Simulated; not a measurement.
# ClF3H2NTa: molecular dynamics, part 2 of 2

Aim: follow the molecule's vibrations and see whether its bonds hold. The start is relaxed first. Runs: 150 steps of 1 fs at constant energy (fourth-order Milne integrator), with velocities drawn for 1500 K; 150 steps of 0.5 fs at constant energy, with velocities drawn for 3000 K.

RKS PBE0/def2-SVP. The steps go on from the part before.

## 9. The trajectory

The trajectory, every 8 steps (energies from step 0):

```csv
time (fs),T (K),potential energy change (meV/atom),total energy change (meV/atom)
0.0,3000,0.0,0.00
4.0,2259,72.1,0.29
8.0,1947,102.4,0.29
12.0,1592,136.7,0.23
16.0,1717,124.3,-0.01
20.0,1848,111.6,-0.11
24.0,1559,139.8,0.09
28.0,1382,157.1,0.19
32.0,931,200.8,0.30
36.0,950,198.9,0.19
40.0,1556,140.0,-0.01
44.0,2122,85.0,-0.14
48.0,2077,89.5,-0.03
52.0,1721,124.3,0.27
56.0,1796,117.0,0.33
60.0,1752,121.2,0.23
64.0,2021,94.8,-0.08
68.0,2086,88.6,-0.01
72.0,2185,79.1,0.15
75.0,2410,57.4,0.21
```

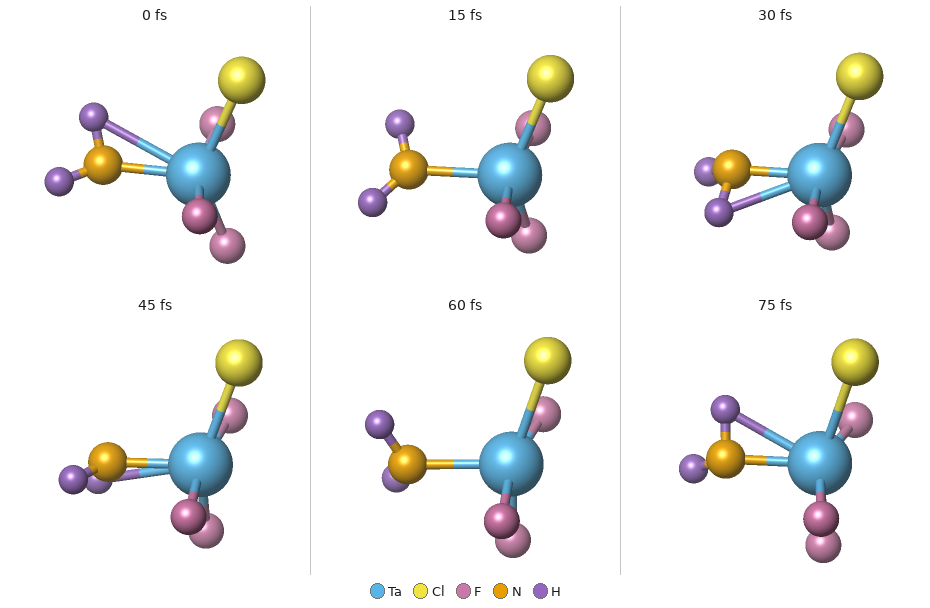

Six frames of the run, seen from a chosen angle. Sticks join atoms within a bonding distance in each frame.

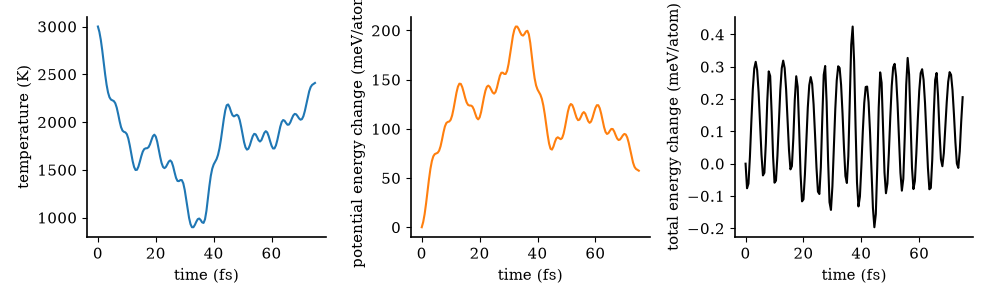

Traces against time; each panel has its own scale.

## 10. Frames from the trajectory

Extended XYZ, with forces in eV/Å:

```xyz
8
time_fs=9.5 T=1892 dE=0.8595
Ta    0.007   -0.016    0.077   -3.217    2.695   -1.849
Cl    2.274    0.311   -0.121    0.341    0.025    0.656
F     0.037   -0.105    2.032   -0.163   -0.450   -2.072
F     0.269   -0.183   -1.858    0.117    0.617    1.353
N    -1.081    1.787   -0.137    2.312   -3.974    0.612
H    -1.752    2.366    0.334   -0.263    0.019    0.569
H    -0.464    2.304   -0.716    0.432    1.208   -1.084
F    -1.319   -1.235   -0.525    0.442   -0.140    1.815
8
time_fs=19.0 T=1852 dE=0.8898
Ta    0.021   -0.019    0.099   -2.991    2.106   -2.819
Cl    2.257    0.325   -0.184    0.796    0.174    0.766
F    -0.029   -0.068    2.040   -0.116   -0.484   -1.591
F     0.266   -0.256   -1.822    0.915    0.953    0.558
N    -1.045    1.707   -0.120    2.233   -2.288    0.414
H    -1.822    1.930    0.470   -0.474    0.195    0.661
H    -1.043    2.267   -0.956    0.078    0.127   -0.530
F    -1.337   -1.112   -0.671   -0.441   -0.781    2.542
8
time_fs=28.0 T=1382 dE=1.2566
Ta    0.021   -0.014    0.108   -0.002   -1.695   -3.715
Cl    2.259    0.341   -0.226    1.034    0.355    1.033
F    -0.097   -0.054    1.986   -0.103   -0.505    0.391
F     0.300   -0.288   -1.765    1.060    0.611   -0.671
N    -0.941    1.562   -0.110    0.280    0.896    1.798
H    -1.574    1.516    0.672   -0.333    0.450    1.234
H    -1.531    1.890   -0.805   -0.866    0.951   -2.565
F    -1.371   -1.027   -0.705   -1.070   -1.062    2.495
8
time_fs=37.5 T=1071 dE=1.4983
Ta    0.021   -0.016    0.100    1.967   -3.689   -3.548
Cl    2.285    0.367   -0.246    0.908    0.448    1.431
F    -0.172   -0.061    1.947    0.059   -0.509    1.477
F     0.376   -0.296   -1.733   -0.128   -0.075   -1.142
N    -0.931    1.518   -0.063    1.409    2.642    0.316
H    -1.179    1.536    0.892   -1.651    1.299    1.495
H    -1.575    1.454   -0.783   -2.196    0.614   -1.642
F    -1.449   -0.984   -0.634   -0.368   -0.730    1.612
8
time_fs=47.0 T=2060 dE=0.7313
Ta    0.028   -0.033    0.077   -1.500    1.620   -1.004
Cl    2.332    0.404   -0.231    0.178    0.185    1.607
F    -0.242   -0.095    1.963    0.716   -0.696   -0.460
F     0.449   -0.307   -1.750   -1.095   -0.456   -0.489
N    -0.993    1.627    0.009    2.012   -1.003    0.162
H    -1.327    2.292    0.661    0.403    0.923    1.458
H    -1.762    1.520   -0.579   -1.646   -0.362   -2.123
F    -1.543   -0.974   -0.488    0.933   -0.211    0.848
8
time_fs=56.0 T=1796 dE=0.9363
Ta    0.029   -0.043    0.049   -2.394    3.967    0.258
Cl    2.381    0.443   -0.181   -0.792   -0.132    1.381
F    -0.280   -0.154    1.966    1.146   -0.633   -1.524
F     0.475   -0.335   -1.788   -1.272   -0.481    0.427
N    -1.071    1.744    0.074    3.483   -3.416    0.728
H    -0.932    2.706    0.296    0.621    0.752    0.411
H    -1.786    1.645   -0.570   -2.173   -0.160   -1.851
F    -1.598   -0.976   -0.314    1.381    0.103    0.169
8
time_fs=65.5 T=1972 dE=0.7992
Ta    0.020   -0.036    0.021   -1.656    2.745    0.686
Cl    2.415    0.481   -0.096   -1.389   -0.182    0.918
F    -0.269   -0.245    1.906    1.211   -0.352   -1.079
F     0.447   -0.386   -1.811   -1.032   -0.308    0.753
N    -1.060    1.763    0.106    3.141   -3.265    0.804
H    -0.328    2.409   -0.105    0.738    1.477   -0.031
H    -1.734    1.861   -0.596   -1.793    0.143   -1.526
F    -1.598   -0.978   -0.123    0.780   -0.257   -0.526
8
time_fs=75.0 T=2410 dE=0.4595
Ta    0.003   -0.017   -0.004    0.520    0.817    0.345
Cl    2.417    0.515    0.011   -1.479   -0.237    0.444
F    -0.204   -0.353    1.806    1.221   -0.349    1.197
F     0.373   -0.452   -1.804   -0.531   -0.364    0.029
N    -0.898    1.681    0.064    2.062   -0.945   -0.010
H    -0.126    2.175   -0.354    0.946    1.367   -0.172
H    -1.674    2.051   -0.398   -2.251    0.541   -0.654
F    -1.567   -0.993    0.044   -0.489   -0.828   -1.179
```

Reading of run 2. The temperature starts at 3000 K and averages 1914 K in the second half, where it still rises, from 1071 to 2410 K. The total energy strays from its start by at most 0.42 meV/atom, 0.2 % of the mean kinetic energy, so a step of 0.5 fs is short enough over this time. The bonding pattern survives the run.

## 11. What came out

The summary covers parts 1 to 2.

| quantity | value |
| --- | --- |
| relaxation of the start | 6 moves, 1.059 eV lower |
| run 1: length | 150 steps of 1 fs |
| run 1: temperature, first and last step | 1500 and 444 K |
| run 1: temperature, second half | mean 670 K, from 302 to 1005 K |
| run 1: potential energy, second half | +81 meV/atom from this run's first step |
| run 1: largest change of the total energy | 1.81 meV/atom |
| run 1: bonds formed or broken | 0 |
| run 2: length | 150 steps of 0.5 fs |
| run 2: temperature, first and last step | 3000 and 2410 K |
| run 2: temperature, second half | mean 1914 K, from 1071 to 2410 K |
| run 2: potential energy, second half | +105 meV/atom from this run's first step |
| run 2: largest change of the total energy | 0.42 meV/atom |
| run 2: bonds formed or broken | 0 |

**Reading.** Mean temperatures of the second halves: 670 K, 1914 K. No bond formed or broke in any run. Averages from a run of 75 fs with 8 atoms are rough. The nuclei move classically, without zero-point motion, which matters most for hydrogen.

Wall time of the runs with 8 atoms in the input: PBE0/def2-SVP relaxation, 32 s; PBE0/def2-SVP dynamics (2 runs), 9.6 min each. They ran on 2 threads of Arm Neoverse V2. Launch command: `dft run input.yaml --threads 2 --pin off --max-ram 3072MiB --backend cpu --events-out ev --progress --plain --runs-dir out`. The times give a sense of scale, and aren't a controlled comparison. The hosts were shared with other jobs. The program was a development build.
